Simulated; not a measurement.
Molecular dynamics of C₄H₁₁NSi (part 2 of 3)

C₄H₁₁NSi; RKS BLYP-d3bjatm/def2-SVP. The geometry comes from this level: PBE0-D4/def2-TZVP.

Geometry of the input (Å):
```
C  -0.6357  -0.7165  -2.6099
C  -0.4471  0.2042  -1.6766
C  0.6202  0.1445  -0.6286
N  0.0766  0.2117  0.7137
C  -0.6978  -0.9460  1.1012
Si 0.7981  1.2129  1.9094
H  -0.0054  -1.5993  -2.6655
H  -1.4166  -0.6219  -3.3556
H  -1.0977  1.0753  -1.6303
H  1.2978  0.9949  -0.7686
H  1.2215  -0.7669  -0.7744
H  -0.0902  -1.8625  1.1459
H  -1.1423  -0.7887  2.0864
H  -1.5124  -1.1238  0.3922
H  2.0144  0.6406  2.5682
H  1.2036  2.4841  1.2540
H  -0.2060  1.4573  2.9784
```

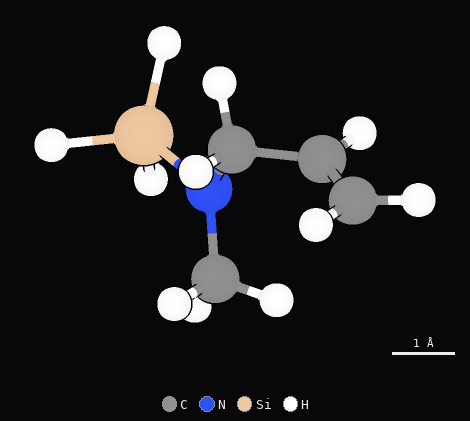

*The geometry at step 11 of the log (ball-and-stick view, seen at a tilt).*

### Trajectory as extended XYZ, continued
```
17
Properties=species:S:1:pos:R:3:forces:R:3 step=4 time_fs=4.0 energy=-13684.64151 temperature=180.3
C    -0.6445   -0.7543   -2.6077   -0.9493   1.8961  -0.3363
C    -0.4327    0.2282   -1.6677   -0.7924  -1.0514  -1.2462
C     0.6141    0.1552   -0.6163    0.6566  -0.4169  -0.4959
N     0.0704    0.2121    0.7189   -0.3508  -0.1828  -0.1215
C    -0.7108   -0.9512    1.0796   -0.9845  -0.9837   1.2190
Si    0.8072    1.2236    1.9064   -0.3818  -0.3141   1.2441
H    -0.0439   -1.6497   -2.7529    0.4934  -0.3270   0.4485
H    -1.4077   -0.6375   -3.4378    0.4184   0.0762   0.8503
H    -1.0526    1.1497   -1.5577   -0.0738  -0.4538  -0.4537
H     1.2736    1.0182   -0.7705    0.4105   0.3652   0.0436
H     1.2350   -0.7561   -0.8060    0.0931  -0.0351   0.2094
H    -0.1033   -1.8976    1.1165    0.1238   0.1661  -0.1252
H    -1.1019   -0.8592    2.1809    0.1462   0.0423  -1.7245
H    -1.5425   -1.1953    0.3190    0.6062   0.5567   0.9517
H     1.9762    0.6259    2.6133    0.4192  -0.1168   0.0439
H     1.2309    2.4827    1.3032    0.1425   0.6082  -0.3588
H    -0.2037    1.4001    3.0136    0.0227   0.1707  -0.1484
17
Properties=species:S:1:pos:R:3:forces:R:3 step=5 time_fs=5.0 energy=-13684.62258 temperature=170.2
C    -0.6494   -0.7594   -2.6079   -0.0973   1.1986  -0.2048
C    -0.4302    0.2325   -1.6674   -0.9058  -1.1981  -1.3943
C     0.6129    0.1568   -0.6139    1.2483  -0.1108  -0.6700
N     0.0683    0.2120    0.7200   -0.3335  -0.1783  -0.1322
C    -0.7162   -0.9537    1.0764   -0.4356  -1.2475   1.0644
Si    0.8092    1.2261    1.9066   -0.3031  -0.2842   1.3139
H    -0.0309   -1.6878   -2.7685   -0.1663   0.6981   0.6636
H    -1.3973   -0.6398   -3.4421    0.2570   0.0981   0.7387
H    -1.0455    1.1641   -1.5475   -0.0130  -0.6364  -0.5385
H     1.2834    1.0413   -0.7719   -0.0126  -0.2157   0.1527
H     1.2440   -0.7597   -0.8110   -0.0758   0.2197   0.2858
H    -0.1006   -1.9090    1.1070   -0.0096   0.4176  -0.1501
H    -1.0877   -0.8770    2.1685   -0.0360   0.1211  -1.4134
H    -1.5380   -1.2028    0.3195    0.4422   0.5712   0.8339
H     1.9772    0.6188    2.6271    0.3122  -0.0444  -0.0626
H     1.2416    2.4975    1.3070    0.0623   0.3968  -0.2686
H    -0.2038    1.3893    3.0210    0.0666   0.1944  -0.2185
17
Properties=species:S:1:pos:R:3:forces:R:3 step=6 time_fs=6.0 energy=-13684.57956 temperature=148.4
C    -0.6544   -0.7636   -2.6082    0.6707   0.7240   0.0953
C    -0.4285    0.2358   -1.6683   -0.9049  -1.3735  -1.4693
C     0.6127    0.1584   -0.6121    1.6436   0.1516  -0.7921
N     0.0659    0.2117    0.7210   -0.2986  -0.1488  -0.1415
C    -0.7220   -0.9572    1.0741    0.3273  -1.3368   0.6909
Si    0.8111    1.2285    1.9072   -0.1706  -0.2109   1.3169
H    -0.0194   -1.7192   -2.7777   -0.6149   1.3873   0.8044
H    -1.3843   -0.6412   -3.4393   -0.0326   0.1285   0.4576
H    -1.0386    1.1724   -1.5425   -0.0171  -0.6927  -0.5884
H     1.2931    1.0624   -0.7718   -0.3443  -0.6714   0.2307
H     1.2524   -0.7613   -0.8133   -0.1949   0.3911   0.3322
H    -0.0980   -1.9165    1.0961   -0.0946   0.5589  -0.1615
H    -1.0738   -0.8936    2.1426   -0.3114   0.2055  -0.7203
H    -1.5293   -1.2049    0.3280    0.1043   0.5072   0.5298
H     1.9813    0.6113    2.6403    0.1835   0.0417  -0.1766
H     1.2529    2.5160    1.3082   -0.0384   0.1211  -0.1478
H    -0.2034    1.3804    3.0264    0.0930   0.2173  -0.2602
17
Properties=species:S:1:pos:R:3:forces:R:3 step=7 time_fs=7.0 energy=-13684.52338 temperature=120.2
C    -0.6589   -0.7673   -2.6085    1.2709   0.5155   0.5131
C    -0.4274    0.2381   -1.6703   -0.7951  -1.5860  -1.4806
C     0.6139    0.1601   -0.6109    1.7730   0.3279  -0.8456
N     0.0634    0.2113    0.7219   -0.2527  -0.0984  -0.1429
C    -0.7276   -0.9618    1.0723    1.2287  -1.2371   0.1041
Si    0.8129    1.2308    1.9083   -0.0260  -0.1375   1.2631
H    -0.0139   -1.7373   -2.7792   -0.8303   1.7033   0.8573
H    -1.3717   -0.6414   -3.4322   -0.3884   0.1641   0.0761
H    -1.0319    1.1741   -1.5432   -0.0861  -0.6165  -0.6010
H     1.2996    1.0770   -0.7696   -0.5302  -0.9255   0.2647
H     1.2589   -0.7591   -0.8124   -0.2411   0.4469   0.3406
H    -0.0964   -1.9186    1.0837   -0.1208   0.5716  -0.1583
H    -1.0629   -0.9082    2.1098   -0.6538   0.2852   0.3083
H    -1.5196   -1.2021    0.3416   -0.3657   0.3792   0.0770
H     1.9871    0.6042    2.6518    0.0583   0.1270  -0.2812
H     1.2638    2.5358    1.3081   -0.1391  -0.1591  -0.0257
H    -0.2020    1.3735    3.0292    0.0983   0.2394  -0.2689
17
Properties=species:S:1:pos:R:3:forces:R:3 step=8 time_fs=8.0 energy=-13684.48372 temperature=101.6
C    -0.6624   -0.7705   -2.6083    1.6075   0.5538   0.9056
C    -0.4270    0.2390   -1.6734   -0.5960  -1.8117  -1.4292
C     0.6164    0.1620   -0.6104    1.6292   0.4137  -0.8295
N     0.0606    0.2109    0.7227   -0.2017  -0.0329  -0.1327
C    -0.7322   -0.9674    1.0706    2.0569  -0.9766  -0.5191
Si    0.8148    1.2331    1.9099    0.0978  -0.0949   1.1640
H    -0.0163   -1.7391   -2.7725   -0.8313   1.6755   0.8285
H    -1.3628   -0.6400   -3.4243   -0.6977   0.1902  -0.2715
H    -1.0260    1.1699   -1.5495   -0.2047  -0.4276  -0.5787
H     1.3009    1.0828   -0.7648   -0.5604  -0.9615   0.2535
H     1.2631   -0.7527   -0.8082   -0.2065   0.3790   0.3099
H    -0.0959   -1.9153    1.0697   -0.0896   0.4589  -0.1414
H    -1.0583   -0.9201    2.0799   -0.9693   0.3425   1.3816
H    -1.5134   -1.1957    0.3560   -0.8478   0.2293  -0.4092
H     1.9934    0.5983    2.6607   -0.0449   0.1997  -0.3632
H     1.2734    2.5539    1.3077   -0.2236  -0.3975   0.0758
H    -0.1997    1.3689    3.0295    0.0821   0.2602  -0.2442
17
Properties=species:S:1:pos:R:3:forces:R:3 step=9 time_fs=9.0 energy=-13684.51568 temperature=118.7
C    -0.6645   -0.7732   -2.6074    1.5414   0.8596   1.1035
C    -0.4271    0.2386   -1.6778   -0.3437  -1.9928  -1.3099
C     0.6203    0.1643   -0.6105    1.2282   0.3983  -0.7490
N     0.0577    0.2104    0.7234   -0.1491   0.0406  -0.1120
C    -0.7351   -0.9738    1.0685    2.4425  -0.6092  -0.8069
Si    0.8166    1.2354    1.9118    0.1808  -0.0973   1.0310
H    -0.0266   -1.7249   -2.7579   -0.6132   1.2989   0.7233
H    -1.3606   -0.6368   -3.4191   -0.8281   0.1822  -0.4264
H    -1.0221    1.1616   -1.5615   -0.3408  -0.1748  -0.5287
H     1.2969    1.0793   -0.7575   -0.4359  -0.7772   0.2000
H     1.2653   -0.7426   -0.8011   -0.0977   0.1988   0.2442
H    -0.0962   -1.9075    1.0544   -0.0078   0.2359  -0.1137
H    -1.0629   -0.9287    2.0633   -1.0872   0.3532   1.9386
H    -1.5153   -1.1870    0.3664   -1.1387   0.1204  -0.7338
H     1.9994    0.5943    2.6660   -0.1151   0.2516  -0.4148
H     1.2809    2.5683    1.3080   -0.2824  -0.5667   0.1444
H    -0.1966    1.3668    3.0275    0.0467   0.2787  -0.1899
17
Properties=species:S:1:pos:R:3:forces:R:3 step=10 time_fs=10.0 energy=-13684.63104 temperature=174.8
C    -0.6655   -0.7753   -2.6056    0.9818   1.4742   1.0201
C    -0.4275    0.2365   -1.6832   -0.0908  -2.0408  -1.1136
C     0.6251    0.1668   -0.6113    0.6072   0.2522  -0.6145
N     0.0548    0.2099    0.7240   -0.0961   0.1129  -0.0856
C    -0.7360   -0.9807    1.0658    2.0972  -0.1868  -0.5383
Si    0.8186    1.2376    1.9141    0.2127  -0.1468   0.8761
H    -0.0428   -1.6983   -2.7363   -0.1539   0.5413   0.5473
H    -1.3664   -0.6318   -3.4179   -0.7128   0.1205  -0.3128
H    -1.0214    1.1516   -1.5784   -0.4455   0.0649  -0.4614
H     1.2887    1.0684   -0.7484   -0.1634  -0.3786   0.1091
H     1.2665   -0.7306   -0.7916    0.0609  -0.0574   0.1545
H    -0.0966   -1.8975    1.0380    0.1084  -0.0660  -0.0792
H    -1.0779   -0.9340    2.0652   -0.8849   0.3018   1.6016
H    -1.5281   -1.1773    0.3698   -1.0592   0.0914  -0.7328
H     2.0042    0.5927    2.6674   -0.1474   0.2779  -0.4322
H     1.2856    2.5773    1.3097   -0.3114  -0.6543   0.1749
H    -0.1931    1.3673    3.0236   -0.0027   0.2935  -0.1132
17
Properties=species:S:1:pos:R:3:forces:R:3 step=11 time_fs=11.0 energy=-13684.73455 temperature=225.0
C    -0.6656   -0.7762   -2.6030    0.0207   2.3224   0.6968
C    -0.4279    0.2327   -1.6894    0.1055  -1.8593  -0.8314
C     0.6305    0.1696   -0.6125   -0.1462  -0.0436  -0.4474
N     0.0517    0.2096    0.7246   -0.0447   0.1729  -0.0587
C    -0.7353   -0.9877    1.0626    1.1346   0.2485   0.0438
Si    0.8206    1.2397    1.9166    0.1874  -0.2394   0.7127
H    -0.0605   -1.6665   -2.7095    0.5077  -0.5375   0.3271
H    -1.3789   -0.6257   -3.4197   -0.4066   0.0095  -0.0044
H    -1.0250    1.1422   -1.5998   -0.4660   0.2085  -0.3860
H     1.2789    1.0539   -0.7382    0.2189   0.1837  -0.0059
H     1.2684   -0.7191   -0.7807    0.2236  -0.3221   0.0573
H    -0.0960   -1.8882    1.0208    0.2229  -0.3841  -0.0420
H    -1.1015   -0.9363    2.0824   -0.4344   0.1997   0.6345
H    -1.5510   -1.1666    0.3661   -0.6141   0.1181  -0.4232
H     2.0076    0.5938    2.6647   -0.1409   0.2765  -0.4151
H     1.2874    2.5800    1.3131   -0.3101  -0.6564   0.1664
H    -0.1896    1.3707    3.0186   -0.0584   0.3028  -0.0246
17
Properties=species:S:1:pos:R:3:forces:R:3 step=12 time_fs=12.0 energy=-13684.74286 temperature=231.4
C    -0.6658   -0.7752   -2.5999   -0.9716   3.0038   0.2210
C    -0.4283    0.2275   -1.6964    0.2117  -1.3876  -0.4579
C     0.6357    0.1724   -0.6141   -0.8589  -0.4279  -0.2833
N     0.0487    0.2093    0.7251    0.0042   0.2121  -0.0364
C    -0.7337   -0.9945    1.0594    0.0002   0.6354   0.5494
Si    0.8226    1.2418    1.9195    0.1006  -0.3701   0.5551
H    -0.0734   -1.6398   -2.6796    1.1306  -1.5774   0.1270
H    -1.3953   -0.6195   -3.4215   -0.0422  -0.1228   0.3398
H    -1.0330    1.1348   -1.6249   -0.3727   0.2094  -0.3042
H     1.2712    1.0412   -0.7281    0.6021   0.7562  -0.1192
H     1.2724   -0.7108   -0.7692    0.3304  -0.5065  -0.0287
H    -0.0932   -1.8825    1.0032    0.2764  -0.6211  -0.0035
H    -1.1291   -0.9367    2.1057    0.0725   0.0781  -0.3898
H    -1.5799   -1.1548    0.3584    0.0033   0.1409   0.0128
H     2.0097    0.5975    2.6579   -0.0973   0.2471  -0.3653
H     1.2862    2.5764    1.3180   -0.2795  -0.5738   0.1200
H    -0.1866    1.3770    3.0134   -0.1099   0.3042   0.0632
17
Properties=species:S:1:pos:R:3:forces:R:3 step=13 time_fs=13.0 energy=-13684.71050 temperature=217.7
C    -0.6667   -0.7719   -2.5966   -1.4544   2.8558  -0.3321
C    -0.4285    0.2212   -1.7037    0.2402  -0.6430   0.0031
C     0.6403    0.1748   -0.6159   -1.2992  -0.7240  -0.1591
N     0.0456    0.2092    0.7256    0.0526   0.2290  -0.0235
C    -0.7320   -1.0008    1.0567   -0.8883   0.8907   0.8115
Si    0.8247    1.2438    1.9225   -0.0505  -0.5340   0.4166
H    -0.0754   -1.6282   -2.6484    1.2922  -1.9533   0.0025
H    -1.4122   -0.6145   -3.4201    0.2554  -0.2419   0.5830
H    -1.0446    1.1295   -1.6529   -0.1808   0.0887  -0.2102
H     1.2693    1.0357   -0.7191    0.8111   1.0888  -0.1981
H     1.2795   -0.7073   -0.7580    0.3322  -0.5379  -0.0918
H    -0.0878   -1.8827    0.9856    0.2127  -0.6835   0.0390
H    -1.1561   -0.9364    2.1253    0.4928  -0.0337  -1.1192
H    -1.6086   -1.1417    0.3509    0.5733   0.1217   0.3889
H     2.0108    0.6036    2.6477   -0.0210   0.1922  -0.2864
H     1.2823    2.5673    1.3242   -0.2222  -0.4113   0.0385
H    -0.1847    1.3862    3.0089   -0.1460   0.2957   0.1372
17
Properties=species:S:1:pos:R:3:forces:R:3 step=14 time_fs=14.0 energy=-13684.71759 temperature=220.2
C    -0.6687   -0.7662   -2.5935   -1.1840   1.6200  -0.8489
C    -0.4285    0.2143   -1.7110    0.2406   0.2700   0.5284
C     0.6437    0.1766   -0.6179   -1.3178  -0.7549  -0.0869
N     0.0426    0.2093    0.7261    0.1053   0.2291  -0.0233
C    -0.7311   -1.0064    1.0546   -1.3424   0.9680   0.8443
Si    0.8268    1.2455    1.9256   -0.2618  -0.7229   0.3074
H    -0.0650   -1.6353   -2.6173    0.8168  -1.4026  -0.0771
H    -1.4266   -0.6118   -3.4131    0.4118  -0.3234   0.6567
H    -1.0579    1.1249   -1.6829    0.0559  -0.0799  -0.0986
H     1.2752    1.0406   -0.7120    0.7156   0.9934  -0.2255
H     1.2898   -0.7089   -0.7476    0.2194  -0.4029  -0.1320
H    -0.0804   -1.8895    0.9684    0.0225  -0.5442   0.0905
H    -1.1784   -0.9364    2.1342    0.7723  -0.1195  -1.4731
H    -1.6319   -1.1274    0.3471    0.9662   0.0587   0.6089
H     2.0117    0.6115    2.6347    0.0800   0.1175  -0.1853
H     1.2763    2.5543    1.3307   -0.1434  -0.1819  -0.0715
H    -0.1842    1.3982    3.0056   -0.1569   0.2756   0.1861
17
Properties=species:S:1:pos:R:3:forces:R:3 step=15 time_fs=15.0 energy=-13684.73692 temperature=228.3
C    -0.6718   -0.7592   -2.5911   -0.4535  -0.1818  -1.1981
C    -0.4283    0.2077   -1.7179    0.2645   1.1925   1.0655
C     0.6462    0.1778   -0.6199   -0.9813  -0.5191  -0.0446
N     0.0396    0.2095    0.7266    0.1667   0.2209  -0.0356
C    -0.7312   -1.0113    1.0532   -1.3624   0.8993   0.6949
Si    0.8288    1.2471    1.9289   -0.5161  -0.9198   0.2305
H    -0.0469   -1.6559   -2.5868    0.0264  -0.3804  -0.1788
H    -1.4370   -0.6122   -3.3999    0.3996  -0.3594   0.5463
H    -1.0707    1.1197   -1.7139    0.2736  -0.2134   0.0290
H     1.2879    1.0550   -0.7071    0.3569   0.5247  -0.2133
H     1.3023   -0.7144   -0.7385    0.0281  -0.1559  -0.1580
H    -0.0728   -1.9016    0.9520   -0.2406  -0.2654   0.1503
H    -1.1933   -0.9376    2.1290    0.8996  -0.1726  -1.4709
H    -1.6460   -1.1126    0.3491    1.1364  -0.0321   0.6491
H     2.0134    0.6205    2.6200    0.1917   0.0326  -0.0723
H     1.2690    2.5395    1.3365   -0.0529   0.0870  -0.1978
H    -0.1853    1.4128    3.0041   -0.1366   0.2431   0.2037
17
Properties=species:S:1:pos:R:3:forces:R:3 step=16 time_fs=16.0 energy=-13684.71396 temperature=216.6
C    -0.6752   -0.7524   -2.5897    0.3383  -1.8628  -1.3090
C    -0.4279    0.2020   -1.7239    0.3346   1.9643   1.5371
C     0.6478    0.1786   -0.6219   -0.5118  -0.1716  -0.0020
N     0.0368    0.2099    0.7270    0.2384   0.2116  -0.0552
C    -0.7325   -1.0154    1.0524   -1.0124   0.7638   0.3811
Si    0.8306    1.2483    1.9322   -0.7795  -1.0947   0.1796
H    -0.0284   -1.6800   -2.5581   -0.6693   0.5332  -0.3126
H    -1.4436   -0.6160   -3.3814    0.2253  -0.3542   0.2734
H    -1.0809    1.1123   -1.7446    0.4236  -0.2540   0.1641
H     1.3040    1.0744   -0.7042   -0.0923  -0.0756  -0.1858
H     1.3150   -0.7214   -0.7310   -0.1826   0.1167  -0.1787
H    -0.0674   -1.9161    0.9371   -0.4937   0.0470   0.2106
H    -1.1995   -0.9404    2.1097    0.8655  -0.1893  -1.1215
H    -1.6492   -1.0980    0.3573    1.0727  -0.1336   0.5109
H     2.0170    0.6299    2.6046    0.2945  -0.0492   0.0384
H     1.2611    2.5256    1.3404    0.0345   0.3503  -0.3200
H    -0.1876    1.4298    3.0046   -0.0856   0.1984   0.1896
17
Properties=species:S:1:pos:R:3:forces:R:3 step=17 time_fs=17.0 energy=-13684.64840 temperature=183.9
C    -0.6783   -0.7470   -2.5893    1.0025  -3.0661  -1.1820
C    -0.4272    0.1979   -1.7287    0.4408   2.4633   1.8609
C     0.6491    0.1793   -0.6240   -0.1120   0.1398   0.0536
N     0.0341    0.2104    0.7274    0.3175   0.2041  -0.0723
C    -0.7345   -1.0188    1.0519   -0.3435   0.6332  -0.1041
Si    0.8321    1.2491    1.9357   -1.0059  -1.2076   0.1382
H    -0.0164   -1.6991   -2.5324   -1.0988   1.0922  -0.4487
H    -1.4481   -0.6232   -3.3602   -0.0659  -0.3190  -0.1008
H    -1.0871    1.1026   -1.7737    0.4812  -0.1774   0.2943
H     1.3192    1.0931   -0.7031   -0.4732  -0.5851  -0.1589
H     1.3259   -0.7273   -0.7251   -0.3586   0.3386  -0.1982
H    -0.0668   -1.9302    0.9242   -0.6673   0.3012   0.2597
H    -1.1975   -0.9450    2.0796    0.6546  -0.1669  -0.4133
H    -1.6421   -1.0848    0.3704    0.7734  -0.2312   0.2023
H     2.0233    0.6388    2.5895    0.3651  -0.1130   0.1313
H     1.2535    2.5150    1.3412    0.1007   0.5504  -0.4118
H    -0.1907    1.4487    3.0068   -0.0106   0.1435   0.1498
17
Properties=species:S:1:pos:R:3:forces:R:3 step=18 time_fs=18.0 energy=-13684.57099 temperature=145.1
C    -0.6806   -0.7442   -2.5899    1.4579  -3.6895  -0.8876
C    -0.4261    0.1958   -1.7320    0.5539   2.6245   1.9751
C     0.6502    0.1801   -0.6260    0.1149   0.3524   0.1167
N     0.0316    0.2111    0.7278    0.3984   0.1964  -0.0768
C    -0.7369   -1.0218    1.0513    0.5681   0.5541  -0.7267
Si    0.8333    1.2495    1.9391   -1.1499  -1.2221   0.0860
H    -0.0149   -1.7077   -2.5110   -1.2568   1.2837  -0.5600
H    -1.4532   -0.6335   -3.3401   -0.3714  -0.2697  -0.4625
H    -1.0886    1.0911   -1.8000    0.4435   0.0108   0.4075
H     1.3299    1.1063   -0.7035   -0.7076  -0.8948  -0.1372
H     1.3334   -0.7299   -0.7212   -0.4642   0.4627  -0.2161
H    -0.0725   -1.9414    0.9138   -0.7216   0.4421   0.2867
H    -1.1892   -0.9512    2.0456    0.2803  -0.1093   0.6006
H    -1.6276   -1.0737    0.3854    0.2641  -0.3111  -0.2452
H     2.0332    0.6466    2.5757    0.3825  -0.1463   0.1933
H     1.2470    2.5097    1.3381    0.1306   0.6349  -0.4481
H    -0.1939    1.4689    3.0105    0.0774   0.0813   0.0944
```

Time and hardware: the run behind this (17 atoms in its input) took 66 s of wall time on 4 threads of Arm Neoverse V1. The command was `dft run in.yaml --threads 4 --pin off --events-out ev --progress --plain --max-ram 11315MiB`. The host was shared, so the time is rough. The program was a development build.
